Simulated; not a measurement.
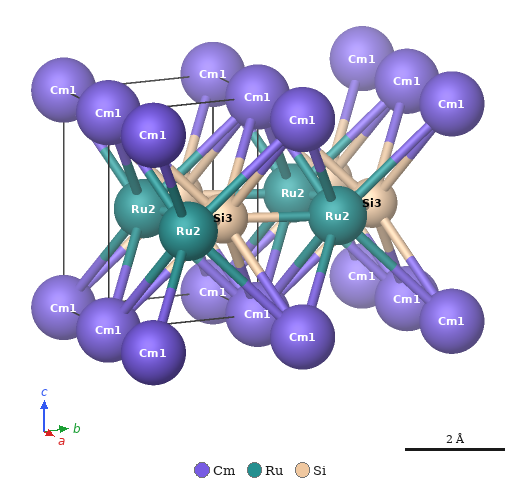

A crystal of CmSiRu (built on the BaPtSb type) (coarse preliminary run), before the relaxation. A ball-and-stick model of the cell of the calculation, repeated 2 × 2 × 1 with one cell outlined, seen slightly off an axis.

These are results of an electronic-structure code, DFT PBEsol, scalar-relativistic, plane waves, PAW, not measurements.

The input:
```yaml
crystal:
  lattice:
    - [4.1110641632, 0.0, 0.0]
    - [-2.0555320816, 3.5602860019, 0.0]
    - [0.0, 0.0, 4.4274393325]
  atoms:
    - { symbol: Cm, position: [0.0, 0.0, 0.0], spin: 7.45 }
    - { symbol: Ru, position: [0.6666666667, 0.3333333333, 0.5] }
    - { symbol: Si, position: [0.3333333333, 0.6666666667, 0.5] }
basis:
  ecutwfc: 420
  ecutrho_ratio: 4
kpoints:
  mp_grid: { grid: [6, 6, 4] }
hamiltonian:
  xc: pbesol
scf:
  occupations: { method: gaussian, width: 0.05 }
  lower_state_search: "off"
output:
  forces: true
  stress: true
  eigenvalues: true
  populations: true
magnetization:
  spin_polarized: true
relax:
  f_tol: 0.04
  max_steps: 40
  cell: { stress_tol: 0.4, fix: [volume] }
checkpoint:
  read: start.run
  write: ck
  compress: false
  write_wavefunctions: false
  write_every: 100000
```

**Predict the outcome.**

After 2 accepted moves (3 points after the start) the energy has fallen by 12.5 meV per cell of the calculation. All forces vanish by symmetry, so only the cell relaxes. Pressure: −8.89 GPa at the start and −9.88 GPa at the end. At 1 point the geometry stayed and the basis and grid were re-selected for the new cell (energy shift of less than 0.05 meV per cell of the calculation at most each time). No atom moves by more than 0.005 Å relative to the cell. The drawn cell changes at constant volume: a = b 4.111 → 4.157 Å (+1.1 %), c 4.427 → 4.330 Å (−2.2 %). Near-neighbour distances that change, for instance: Ru2–Si3 2.374 → 2.400 Å, Cm1–Ru2 3.246 → 3.232 Å, Cm1–Si3 3.246 → 3.232 Å. The space group stays P-6m2 (No. 187). The run may lie on a higher electronic state than the lowest, so the end point isn't shown to be the ground-state structure. The run took roughly 50 core-seconds on a shared host.

The structure at the end:

```
Cm Ru Si
1.0
     4.15689    0.00000    0.00000
    -2.07844    3.59997    0.00000
     0.00000    0.00000    4.33036
Cm Ru Si
1 1 1
Direct
  0.00000 0.00000 0.00000
  0.66667 0.33333 0.50000
  0.33333 0.66667 0.50000
```

After the run, drawn alike:

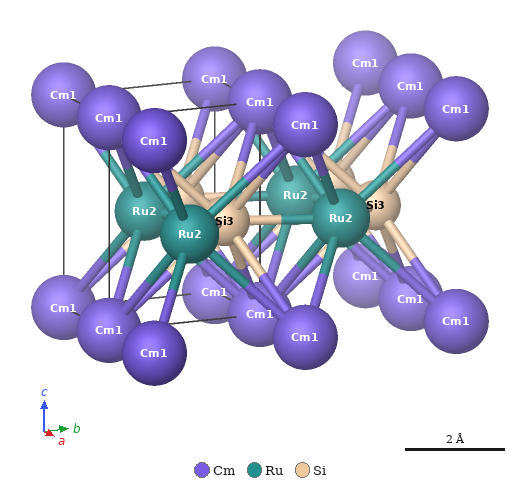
